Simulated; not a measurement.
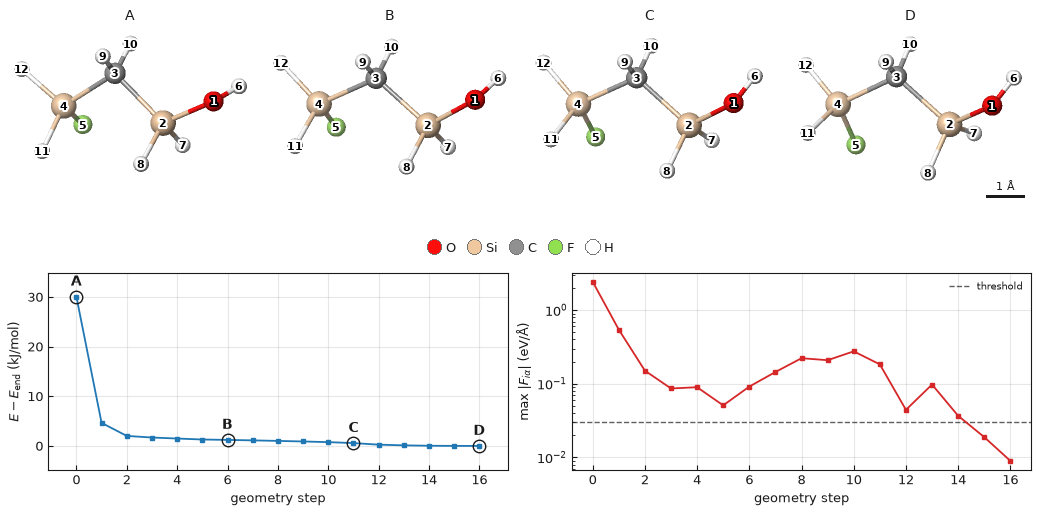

Frames of a relaxation of CH7FOSi2 (coarse preliminary run), marked on the history of the run. A ball-and-stick model, seen at a tilt.

The start comes from a force field.

These are results of RKS PBE-D4/def2-SVP, not measurements. (force threshold 0.03 eV/Å; at most 200 steps)

Q: What happens along the run?

A: The atom that moves furthest after the best rigid fit is H11 (0.71 Å). Largest moves by element: H 0.71 Å, F 0.66 Å, Si 0.25 Å, O 0.19 Å, C 0.10 Å. Some distances before and after: C3–Si4 1.816 → 1.875 Å, C3–H9 1.067 → 1.113 Å, O1–H6 0.927 → 0.973 Å, Si2–H7 1.476 → 1.506 Å. Among the angles between lasting bonds that change: Si2–C3–Si4 105.7° → 113.4°, C3–Si4–H11 116.2° → 110.8°, O1–Si2–H7 105.8° → 111.2°. Among other motions, groups turn about C3–Si4 by about 30°. Over 16 geometry steps the energy falls by 30.1 kJ/mol. Largest force component: 2.4 eV/Å at the start, 0.009 eV/Å at the end. From step 0 to 6: H atoms move most (0.23 Å), energy −28.9 kJ/mol. From step 6 to 11: F5 moves most (0.32 Å), energy −0.64 kJ/mol. From step 11 to 16: F5 moves most (0.30 Å), energy −0.57 kJ/mol.

Timing: the run behind this (12 atoms in its input) took 22 s of wall time on 4 threads of Arm Neoverse V1. Command: `dft run in.yaml --threads 4 --pin off --events-out ev --progress --plain --max-ram 10444MiB`. The host was shared, so the time is rough. The program was a development build.
